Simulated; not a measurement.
## C₃H₉NSi: molecular dynamics (part 1 of 5)

System: C₃H₉NSi.
Method: RKS PBE-D4/def2-SVP.

It belongs to a series of runs on one base structure; here: dynamics from the highest image of the converged band.

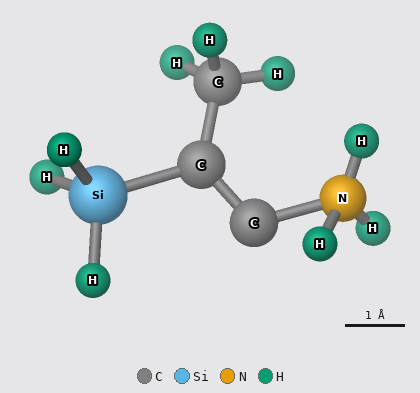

*The input geometry (ball-and-stick view, seen at a tilt).*

### Input
```yaml
crystal:
  periodic: [false, false, false]
  atoms:
    - { symbol: C, position_ang: [-0.654972, 0.345512, 1.235714] }
    - { symbol: C, position_ang: [0.109219, -0.243956, 0.070887] }
    - { symbol: Si, position_ang: [1.285711, -1.67858, 0.380485] }
    - { symbol: C, position_ang: [0.031476, 0.130572, -1.229994] }
    - { symbol: "N", position_ang: [-0.76645, 1.46916, -1.528812] }
    - { symbol: H, position_ang: [-1.480762, 1.017928, 0.914963] }
    - { symbol: H, position_ang: [-1.11175, -0.4491, 1.863051] }
    - { symbol: H, position_ang: [0.007099, 0.93133, 1.911138] }
    - { symbol: H, position_ang: [0.570895, -2.810896, 1.083857] }
    - { symbol: H, position_ang: [2.408568, -1.261945, 1.304677] }
    - { symbol: H, position_ang: [1.876307, -2.187052, -0.901942] }
    - { symbol: H, position_ang: [0.238552, 1.21839, -2.078598] }
    - { symbol: H, position_ang: [-1.528914, 1.320256, -2.2022] }
    - { symbol: H, position_ang: [-0.997677, 2.169083, -0.794328] }
basis:
  gaussian: { orbitals: def2-SVP }
hamiltonian:
  xc: pbe
  dispersion: d4
md:
  timestep: 0.5
  n_steps: 200
  ensemble: nve
  temperature: 100.0
  initial_velocities: maxwell_boltzmann
  seed: 9356
```

Machine: 2 threads of Intel Xeon (Granite Rapids), 16 GiB of memory available, shared host.

Run as:
```bash
dft run input.yaml --threads 2 --pin off --max-ram 3072MiB --backend cpu --events-out ev --progress --plain --runs-dir out
```

### Output
```
Engine: dft, x86_64-unknown-linux-gnu
Functional definition: PBE
  parameter kappa = 0.804
  parameter beta = 0.06672455060314922
  exchange = pbe_x(kappa = kappa, mu = beta*pi^2/3)
  correlation = pbe_c(beta = beta)
1364 factors; their error is unknown
mean field evaluation 1: about -12593.3618 eV, gradient 6.6e1 eV
mean field evaluation 2: about -12569.7912 eV, gradient 1.1e2 eV
mean field evaluation 4: about -12604.4412 eV, gradient 1.4e1 eV
mean field evaluation 8: about -12604.8597 eV, gradient 1.3e-1 eV
mean field evaluation 16: about -12604.7736 eV, gradient 3.7e-3 eV
mean field -12604.77362777 eV, -463.2168869981 hartree, gradient 5.5e-5 eV, S^2 0.000000; 0 other end points of the search recorded, 0 dependent functions left out
the calculation of the forces begins
reference -12604.77366695 eV, -463.2168884381 hartree; 24, 24 occupied and 95, 95 virtual orbitals, 1364 factors
md step     0: t =     0.00 fs  T =   100.0 K  F+E_penalty+E_count = -12605.06045742 eV  E_kin = 0.155112 eV  conserved = -12604.90534542 eV  (30 SCF iters)
these checks for a lower state are left out or cut short: starts, cluster_reference, orbital_swaps, neighbouring_geometries, increment
1364 factors; their error is unknown
mean field -12604.76966163 eV, -463.2167412452 hartree, gradient 1.4e-5 eV, S^2 0.000000; 0 other end points of the search recorded, 0 dependent functions left out
the calculation of the forces begins
reference -12604.76970072 eV, -463.2167426817 hartree; 24, 24 occupied and 95, 95 virtual orbitals, 1364 factors
md step     1: t =     0.50 fs  T =    97.5 K  F+E_penalty+E_count = -12605.05656629 eV  E_kin = 0.151274 eV  conserved = -12604.90529253 eV  (33 SCF iters)
[... from here on the SCF iterations and repeated set-up lines of each step are left out, up to the last step ...]
md step     2: t =     1.00 fs  T =    90.8 K  F+E_penalty+E_count = -12605.04597436 eV  E_kin = 0.140877 eV  conserved = -12604.90509768 eV  (33 SCF iters)
md step     3: t =     1.50 fs  T =    81.9 K  F+E_penalty+E_count = -12605.03179935 eV  E_kin = 0.126973 eV  conserved = -12604.90482681 eV  (33 SCF iters)
md step     4: t =     2.00 fs  T =    73.3 K  F+E_penalty+E_count = -12605.01828583 eV  E_kin = 0.113695 eV  conserved = -12604.90459126 eV  (33 SCF iters)
md step     5: t =     2.50 fs  T =    67.5 K  F+E_penalty+E_count = -12605.00911539 eV  E_kin = 0.104632 eV  conserved = -12604.90448367 eV  (33 SCF iters)
md step     6: t =     3.00 fs  T =    65.4 K  F+E_penalty+E_count = -12605.00599472 eV  E_kin = 0.101472 eV  conserved = -12604.90452279 eV  (32 SCF iters)
md step     7: t =     3.50 fs  T =    66.9 K  F+E_penalty+E_count = -12605.00836600 eV  E_kin = 0.103721 eV  conserved = -12604.90464492 eV  (33 SCF iters)
md step     8: t =     4.00 fs  T =    70.7 K  F+E_penalty+E_count = -12605.01436545 eV  E_kin = 0.109616 eV  conserved = -12604.90474951 eV  (33 SCF iters)
md step     9: t =     4.50 fs  T =    75.8 K  F+E_penalty+E_count = -12605.02234896 eV  E_kin = 0.117589 eV  conserved = -12604.90476021 eV  (33 SCF iters)
md step    10: t =     5.00 fs  T =    82.2 K  F+E_penalty+E_count = -12605.03209399 eV  E_kin = 0.127441 eV  conserved = -12604.90465259 eV  (33 SCF iters)
md step    11: t =     5.50 fs  T =    90.8 K  F+E_penalty+E_count = -12605.04522204 eV  E_kin = 0.140775 eV  conserved = -12604.90444691 eV  (33 SCF iters)
md step    12: t =     6.00 fs  T =   103.6 K  F+E_penalty+E_count = -12605.06491981 eV  E_kin = 0.160735 eV  conserved = -12604.90418480 eV  (33 SCF iters)
md step    13: t =     6.50 fs  T =   123.4 K  F+E_penalty+E_count = -12605.09530349 eV  E_kin = 0.191395 eV  conserved = -12604.90390818 eV  (32 SCF iters)
md step    14: t =     7.00 fs  T =   152.9 K  F+E_penalty+E_count = -12605.14075764 eV  E_kin = 0.237107 eV  conserved = -12604.90365038 eV  (32 SCF iters)
md step    15: t =     7.50 fs  T =   194.7 K  F+E_penalty+E_count = -12605.20543690 eV  E_kin = 0.302008 eV  conserved = -12604.90342851 eV  (32 SCF iters)
md step    16: t =     8.00 fs  T =   251.3 K  F+E_penalty+E_count = -12605.29301867 eV  E_kin = 0.389771 eV  conserved = -12604.90324745 eV  (32 SCF iters)
md step    17: t =     8.50 fs  T =   324.7 K  F+E_penalty+E_count = -12605.40668428 eV  E_kin = 0.503576 eV  conserved = -12604.90310786 eV  (32 SCF iters, 3 dispersion substeps)
md step    18: t =     9.00 fs  T =   416.6 K  F+E_penalty+E_count = -12605.54923076 eV  E_kin = 0.646218 eV  conserved = -12604.90301249 eV  (32 SCF iters, 3 dispersion substeps)
md step    19: t =     9.50 fs  T =   528.8 K  F+E_penalty+E_count = -12605.72315859 eV  E_kin = 0.820180 eV  conserved = -12604.90297814 eV  (32 SCF iters, 3 dispersion substeps)
md step    20: t =    10.00 fs  T =   662.4 K  F+E_penalty+E_count = -12605.93051448 eV  E_kin = 1.027465 eV  conserved = -12604.90304960 eV  (32 SCF iters, 3 dispersion substeps)
md step    21: t =    10.50 fs  T =   818.1 K  F+E_penalty+E_count = -12606.17223803 eV  E_kin = 1.268930 eV  conserved = -12604.90330760 eV  (32 SCF iters, 3 dispersion substeps)
md step    22: t =    11.00 fs  T =   994.7 K  F+E_penalty+E_count = -12606.44684625 eV  E_kin = 1.542973 eV  conserved = -12604.90387336 eV  (32 SCF iters, 3 dispersion substeps)
md step    23: t =    11.50 fs  T =  1188.5 K  F+E_penalty+E_count = -12606.74845983 eV  E_kin = 1.843557 eV  conserved = -12604.90490315 eV  (32 SCF iters, 3 dispersion substeps)
md step    24: t =    12.00 fs  T =  1391.2 K  F+E_penalty+E_count = -12607.06445171 eV  E_kin = 2.157927 eV  conserved = -12604.90652425 eV  (31 SCF iters, 3 dispersion substeps)
md step    25: t =    12.50 fs  T =  1589.3 K  F+E_penalty+E_count = -12607.37382109 eV  E_kin = 2.465130 eV  conserved = -12604.90869093 eV  (31 SCF iters, 3 dispersion substeps)
md step    26: t =    13.00 fs  T =  1764.7 K  F+E_penalty+E_count = -12607.64833073 eV  E_kin = 2.737300 eV  conserved = -12604.91103069 eV  (31 SCF iters, 3 dispersion substeps)
md step    27: t =    13.50 fs  T =  1898.7 K  F+E_penalty+E_count = -12607.85801823 eV  E_kin = 2.945109 eV  conserved = -12604.91290943 eV  (32 SCF iters, 3 dispersion substeps)
md step    28: t =    14.00 fs  T =  1976.6 K  F+E_penalty+E_count = -12607.97970535 eV  E_kin = 3.065919 eV  conserved = -12604.91378681 eV  (32 SCF iters, 3 dispersion substeps)
md step    29: t =    14.50 fs  T =  1992.4 K  F+E_penalty+E_count = -12608.00390613 eV  E_kin = 3.090375 eV  conserved = -12604.91353079 eV  (32 SCF iters, 3 dispersion substeps)
md step    30: t =    15.00 fs  T =  1949.5 K  F+E_penalty+E_count = -12607.93629184 eV  E_kin = 3.023882 eV  conserved = -12604.91240971 eV  (32 SCF iters, 3 dispersion substeps)
md step    31: t =    15.50 fs  T =  1858.7 K  F+E_penalty+E_count = -12607.79390813 eV  E_kin = 2.883045 eV  conserved = -12604.91086263 eV  (32 SCF iters, 3 dispersion substeps)
md step    32: t =    16.00 fs  T =  1734.3 K  F+E_penalty+E_count = -12607.59930432 eV  E_kin = 2.690037 eV  conserved = -12604.90926740 eV  (32 SCF iters, 3 dispersion substeps)
md step    33: t =    16.50 fs  T =  1590.8 K  F+E_penalty+E_count = -12607.37544455 eV  E_kin = 2.467521 eV  conserved = -12604.90792371 eV  (32 SCF iters, 3 dispersion substeps)
md step    34: t =    17.00 fs  T =  1440.4 K  F+E_penalty+E_count = -12607.14116725 eV  E_kin = 2.234267 eV  conserved = -12604.90690012 eV  (31 SCF iters, 3 dispersion substeps)
md step    35: t =    17.50 fs  T =  1290.8 K  F+E_penalty+E_count = -12606.90831801 eV  E_kin = 2.002247 eV  conserved = -12604.90607139 eV  (31 SCF iters, 3 dispersion substeps)
md step    36: t =    18.00 fs  T =  1148.4 K  F+E_penalty+E_count = -12606.68669119 eV  E_kin = 1.781259 eV  conserved = -12604.90543215 eV  (32 SCF iters, 3 dispersion substeps)
md step    37: t =    18.50 fs  T =  1018.9 K  F+E_penalty+E_count = -12606.48538846 eV  E_kin = 1.580435 eV  conserved = -12604.90495307 eV  (32 SCF iters, 3 dispersion substeps)
md step    38: t =    19.00 fs  T =   907.0 K  F+E_penalty+E_count = -12606.31136426 eV  E_kin = 1.406821 eV  conserved = -12604.90454365 eV  (32 SCF iters, 3 dispersion substeps)
md step    39: t =    19.50 fs  T =   816.4 K  F+E_penalty+E_count = -12606.17045282 eV  E_kin = 1.266312 eV  conserved = -12604.90414120 eV  (31 SCF iters, 3 dispersion substeps)
md step    40: t =    20.00 fs  T =   750.9 K  F+E_penalty+E_count = -12606.06842578 eV  E_kin = 1.164683 eV  conserved = -12604.90374271 eV  (32 SCF iters, 3 dispersion substeps)
md step    41: t =    20.50 fs  T =   714.1 K  F+E_penalty+E_count = -12606.01104618 eV  E_kin = 1.107637 eV  conserved = -12604.90340967 eV  (32 SCF iters, 3 dispersion substeps)
md step    42: t =    21.00 fs  T =   709.1 K  F+E_penalty+E_count = -12606.00307236 eV  E_kin = 1.099827 eV  conserved = -12604.90324585 eV  (33 SCF iters, 3 dispersion substeps)
md step    43: t =    21.50 fs  T =   737.0 K  F+E_penalty+E_count = -12606.04651661 eV  E_kin = 1.143163 eV  conserved = -12604.90335372 eV  (31 SCF iters, 3 dispersion substeps)
md step    44: t =    22.00 fs  T =   796.2 K  F+E_penalty+E_count = -12606.13872129 eV  E_kin = 1.234944 eV  conserved = -12604.90377690 eV  (32 SCF iters, 3 dispersion substeps)
md step    45: t =    22.50 fs  T =   882.6 K  F+E_penalty+E_count = -12606.27334532 eV  E_kin = 1.368962 eV  conserved = -12604.90438354 eV  (32 SCF iters, 3 dispersion substeps)
md step    46: t =    23.00 fs  T =   992.8 K  F+E_penalty+E_count = -12606.44543701 eV  E_kin = 1.539991 eV  conserved = -12604.90544648 eV  (31 SCF iters, 3 dispersion substeps)
md step    47: t =    23.50 fs  T =  1117.8 K  F+E_penalty+E_count = -12606.64108622 eV  E_kin = 1.733792 eV  conserved = -12604.90729462 eV  (32 SCF iters, 3 dispersion substeps)
md step    48: t =    24.00 fs  T =  1239.7 K  F+E_penalty+E_count = -12606.83309427 eV  E_kin = 1.922928 eV  conserved = -12604.91016661 eV  (32 SCF iters, 3 dispersion substeps)
md step    49: t =    24.50 fs  T =  1333.3 K  F+E_penalty+E_count = -12606.98206493 eV  E_kin = 2.068117 eV  conserved = -12604.91394766 eV  (32 SCF iters, 3 dispersion substeps)
md step    50: t =    25.00 fs  T =  1368.3 K  F+E_penalty+E_count = -12607.03950202 eV  E_kin = 2.122424 eV  conserved = -12604.91707777 eV  (32 SCF iters, 3 dispersion substeps)
md step    51: t =    25.50 fs  T =  1325.6 K  F+E_penalty+E_count = -12606.97186941 eV  E_kin = 2.056088 eV  conserved = -12604.91578129 eV  (32 SCF iters, 3 dispersion substeps)
md step    52: t =    26.00 fs  T =  1228.0 K  F+E_penalty+E_count = -12606.81186054 eV  E_kin = 1.904762 eV  conserved = -12604.90709888 eV  (32 SCF iters, 3 dispersion substeps)
md step    53: t =    26.50 fs  T =  1155.0 K  F+E_penalty+E_count = -12606.68858724 eV  E_kin = 1.791585 eV  conserved = -12604.89700256 eV  (32 SCF iters, 3 dispersion substeps)
md step    54: t =    27.00 fs  T =  1186.5 K  F+E_penalty+E_count = -12606.73842794 eV  E_kin = 1.840396 eV  conserved = -12604.89803157 eV  (32 SCF iters, 3 dispersion substeps)
md step    55: t =    27.50 fs  T =  1313.5 K  F+E_penalty+E_count = -12606.94683642 eV  E_kin = 2.037471 eV  conserved = -12604.90936523 eV  (32 SCF iters, 3 dispersion substeps)
md step    56: t =    28.00 fs  T =  1444.9 K  F+E_penalty+E_count = -12607.15919098 eV  E_kin = 2.241284 eV  conserved = -12604.91790665 eV  (31 SCF iters, 3 dispersion substeps)
md step    57: t =    28.50 fs  T =  1501.4 K  F+E_penalty+E_count = -12607.24729730 eV  E_kin = 2.328905 eV  conserved = -12604.91839186 eV  (31 SCF iters, 3 dispersion substeps)
md step    58: t =    29.00 fs  T =  1466.8 K  F+E_penalty+E_count = -12607.18963115 eV  E_kin = 2.275134 eV  conserved = -12604.91449734 eV  (31 SCF iters, 3 dispersion substeps)
md step    59: t =    29.50 fs  T =  1367.2 K  F+E_penalty+E_count = -12607.03102038 eV  E_kin = 2.120758 eV  conserved = -12604.91026273 eV  (32 SCF iters, 3 dispersion substeps)
md step    60: t =    30.00 fs  T =  1237.7 K  F+E_penalty+E_count = -12606.82709291 eV  E_kin = 1.919830 eV  conserved = -12604.90726277 eV  (32 SCF iters, 3 dispersion substeps)
md step    61: t =    30.50 fs  T =  1104.9 K  F+E_penalty+E_count = -12606.61944614 eV  E_kin = 1.713863 eV  conserved = -12604.90558310 eV  (32 SCF iters, 3 dispersion substeps)
md step    62: t =    31.00 fs  T =   984.9 K  F+E_penalty+E_count = -12606.43261360 eV  E_kin = 1.527726 eV  conserved = -12604.90488788 eV  (33 SCF iters, 3 dispersion substeps)
md step    63: t =    31.50 fs  T =   883.6 K  F+E_penalty+E_count = -12606.27531330 eV  E_kin = 1.370610 eV  conserved = -12604.90470305 eV  (34 SCF iters, 3 dispersion substeps)
md step    64: t =    32.00 fs  T =   800.9 K  F+E_penalty+E_count = -12606.14684241 eV  E_kin = 1.242238 eV  conserved = -12604.90460444 eV  (33 SCF iters, 3 dispersion substeps)
md step    65: t =    32.50 fs  T =   737.4 K  F+E_penalty+E_count = -12606.04821998 eV  E_kin = 1.143724 eV  conserved = -12604.90449579 eV  (33 SCF iters, 3 dispersion substeps)
md step    66: t =    33.00 fs  T =   694.6 K  F+E_penalty+E_count = -12605.98163579 eV  E_kin = 1.077336 eV  conserved = -12604.90429991 eV  (33 SCF iters, 3 dispersion substeps)
md step    67: t =    33.50 fs  T =   674.5 K  F+E_penalty+E_count = -12605.95020920 eV  E_kin = 1.046193 eV  conserved = -12604.90401589 eV  (33 SCF iters, 3 dispersion substeps)
md step    68: t =    34.00 fs  T =   679.9 K  F+E_penalty+E_count = -12605.95824906 eV  E_kin = 1.054544 eV  conserved = -12604.90370550 eV  (34 SCF iters, 3 dispersion substeps)
md step    69: t =    34.50 fs  T =   713.6 K  F+E_penalty+E_count = -12606.01038170 eV  E_kin = 1.106919 eV  conserved = -12604.90346266 eV  (34 SCF iters, 3 dispersion substeps)
md step    70: t =    35.00 fs  T =   777.8 K  F+E_penalty+E_count = -12606.10991369 eV  E_kin = 1.206516 eV  conserved = -12604.90339723 eV  (32 SCF iters, 3 dispersion substeps)
md step    71: t =    35.50 fs  T =   872.8 K  F+E_penalty+E_count = -12606.25735135 eV  E_kin = 1.353777 eV  conserved = -12604.90357459 eV  (32 SCF iters, 3 dispersion substeps)
md step    72: t =    36.00 fs  T =   997.9 K  F+E_penalty+E_count = -12606.45190069 eV  E_kin = 1.547796 eV  conserved = -12604.90410497 eV  (32 SCF iters, 3 dispersion substeps)
md step    73: t =    36.50 fs  T =  1149.4 K  F+E_penalty+E_count = -12606.68825046 eV  E_kin = 1.782924 eV  conserved = -12604.90532605 eV  (32 SCF iters, 3 dispersion substeps)
md step    74: t =    37.00 fs  T =  1315.7 K  F+E_penalty+E_count = -12606.94820292 eV  E_kin = 2.040788 eV  conserved = -12604.90741478 eV  (32 SCF iters, 3 dispersion substeps)
md step    75: t =    37.50 fs  T =  1477.0 K  F+E_penalty+E_count = -12607.20133253 eV  E_kin = 2.290992 eV  conserved = -12604.91034052 eV  (32 SCF iters, 3 dispersion substeps)
md step    76: t =    38.00 fs  T =  1607.6 K  F+E_penalty+E_count = -12607.40699531 eV  E_kin = 2.493644 eV  conserved = -12604.91335091 eV  (32 SCF iters, 3 dispersion substeps)
md step    77: t =    38.50 fs  T =  1683.4 K  F+E_penalty+E_count = -12607.52554477 eV  E_kin = 2.611177 eV  conserved = -12604.91436805 eV  (32 SCF iters, 3 dispersion substeps)
md step    78: t =    39.00 fs  T =  1699.5 K  F+E_penalty+E_count = -12607.54700581 eV  E_kin = 2.636194 eV  conserved = -12604.91081145 eV  (32 SCF iters, 3 dispersion substeps)
md step    79: t =    39.50 fs  T =  1688.2 K  F+E_penalty+E_count = -12607.52227191 eV  E_kin = 2.618536 eV  conserved = -12604.90373583 eV  (32 SCF iters, 3 dispersion substeps)
md step    80: t =    40.00 fs  T =  1704.1 K  F+E_penalty+E_count = -12607.54364483 eV  E_kin = 2.643304 eV  conserved = -12604.90034120 eV  (32 SCF iters, 3 dispersion substeps)
md step    81: t =    40.50 fs  T =  1771.5 K  F+E_penalty+E_count = -12607.65308874 eV  E_kin = 2.747771 eV  conserved = -12604.90531822 eV  (32 SCF iters, 3 dispersion substeps)
md step    82: t =    41.00 fs  T =  1852.5 K  F+E_penalty+E_count = -12607.78652800 eV  E_kin = 2.873519 eV  conserved = -12604.91300942 eV  (32 SCF iters, 3 dispersion substeps)
md step    83: t =    41.50 fs  T =  1886.5 K  F+E_penalty+E_count = -12607.84257446 eV  E_kin = 2.926226 eV  conserved = -12604.91634893 eV  (32 SCF iters, 3 dispersion substeps)
md step    84: t =    42.00 fs  T =  1842.7 K  F+E_penalty+E_count = -12607.77315578 eV  E_kin = 2.858288 eV  conserved = -12604.91486776 eV  (32 SCF iters, 3 dispersion substeps)
md step    85: t =    42.50 fs  T =  1730.0 K  F+E_penalty+E_count = -12607.59494998 eV  E_kin = 2.683448 eV  conserved = -12604.91150244 eV  (32 SCF iters, 3 dispersion substeps)
md step    86: t =    43.00 fs  T =  1575.9 K  F+E_penalty+E_count = -12607.35281332 eV  E_kin = 2.444380 eV  conserved = -12604.90843349 eV  (32 SCF iters, 3 dispersion substeps)
md step    87: t =    43.50 fs  T =  1407.5 K  F+E_penalty+E_count = -12607.08956946 eV  E_kin = 2.183180 eV  conserved = -12604.90638925 eV  (32 SCF iters, 3 dispersion substeps)
md step    88: t =    44.00 fs  T =  1244.2 K  F+E_penalty+E_count = -12606.83526900 eV  E_kin = 1.929923 eV  conserved = -12604.90534574 eV  (32 SCF iters, 3 dispersion substeps)
md step    89: t =    44.50 fs  T =  1095.8 K  F+E_penalty+E_count = -12606.60479735 eV  E_kin = 1.699790 eV  conserved = -12604.90500754 eV  (31 SCF iters, 3 dispersion substeps)
md step    90: t =    45.00 fs  T =   963.4 K  F+E_penalty+E_count = -12606.39932275 eV  E_kin = 1.494408 eV  conserved = -12604.90491504 eV  (32 SCF iters, 3 dispersion substeps)
md step    91: t =    45.50 fs  T =   847.3 K  F+E_penalty+E_count = -12606.21917423 eV  E_kin = 1.314204 eV  conserved = -12604.90497056 eV  (32 SCF iters, 3 dispersion substeps)
md step    92: t =    46.00 fs  T =   747.6 K  F+E_penalty+E_count = -12606.06459404 eV  E_kin = 1.159563 eV  conserved = -12604.90503120 eV  (33 SCF iters, 3 dispersion substeps)
md step    93: t =    46.50 fs  T =   664.3 K  F+E_penalty+E_count = -12605.93537009 eV  E_kin = 1.030409 eV  conserved = -12604.90496097 eV  (33 SCF iters, 3 dispersion substeps)
md step    94: t =    47.00 fs  T =   598.5 K  F+E_penalty+E_count = -12605.83309961 eV  E_kin = 0.928415 eV  conserved = -12604.90468485 eV  (33 SCF iters, 3 dispersion substeps)
md step    95: t =    47.50 fs  T =   553.3 K  F+E_penalty+E_count = -12605.76247284 eV  E_kin = 0.858268 eV  conserved = -12604.90420478 eV  (33 SCF iters, 3 dispersion substeps)
md step    96: t =    48.00 fs  T =   533.5 K  F+E_penalty+E_count = -12605.73108855 eV  E_kin = 0.827464 eV  conserved = -12604.90362484 eV  (33 SCF iters, 3 dispersion substeps)
md step    97: t =    48.50 fs  T =   544.3 K  F+E_penalty+E_count = -12605.74742032 eV  E_kin = 0.844270 eV  conserved = -12604.90315080 eV  (33 SCF iters, 3 dispersion substeps)
md step    98: t =    49.00 fs  T =   590.1 K  F+E_penalty+E_count = -12605.81830843 eV  E_kin = 0.915337 eV  conserved = -12604.90297121 eV  (32 SCF iters, 3 dispersion substeps)
md step    99: t =    49.50 fs  T =   674.7 K  F+E_penalty+E_count = -12605.95006874 eV  E_kin = 1.046612 eV  conserved = -12604.90345679 eV  (32 SCF iters, 3 dispersion substeps)
md step   100: t =    50.00 fs  T =   795.0 K  F+E_penalty+E_count = -12606.13832102 eV  E_kin = 1.233180 eV  conserved = -12604.90514068 eV  (31 SCF iters, 3 dispersion substeps)
md step   101: t =    50.50 fs  T =   934.4 K  F+E_penalty+E_count = -12606.35783853 eV  E_kin = 1.449419 eV  conserved = -12604.90841907 eV  (31 SCF iters, 3 dispersion substeps)
md step   102: t =    51.00 fs  T =  1063.0 K  F+E_penalty+E_count = -12606.56243983 eV  E_kin = 1.648849 eV  conserved = -12604.91359042 eV  (31 SCF iters, 3 dispersion substeps)
md step   103: t =    51.50 fs  T =  1137.2 K  F+E_penalty+E_count = -12606.68377227 eV  E_kin = 1.763901 eV  conserved = -12604.91987166 eV  (31 SCF iters, 3 dispersion substeps)
md step   104: t =    52.00 fs  T =  1112.1 K  F+E_penalty+E_count = -12606.64830107 eV  E_kin = 1.724976 eV  conserved = -12604.92332467 eV  (32 SCF iters, 3 dispersion substeps)
md step   105: t =    52.50 fs  T =   982.4 K  F+E_penalty+E_count = -12606.44025383 eV  E_kin = 1.523833 eV  conserved = -12604.91642104 eV  (30 SCF iters, 3 dispersion substeps)
```

Timing: the PBE-D4/def2-SVP dynamics run behind this (14 atoms in its input) needed 3.7 min (wall time) on 2 threads of Intel Xeon 6975P-C (Granite Rapids). The machine was shared, and the program was a development build.
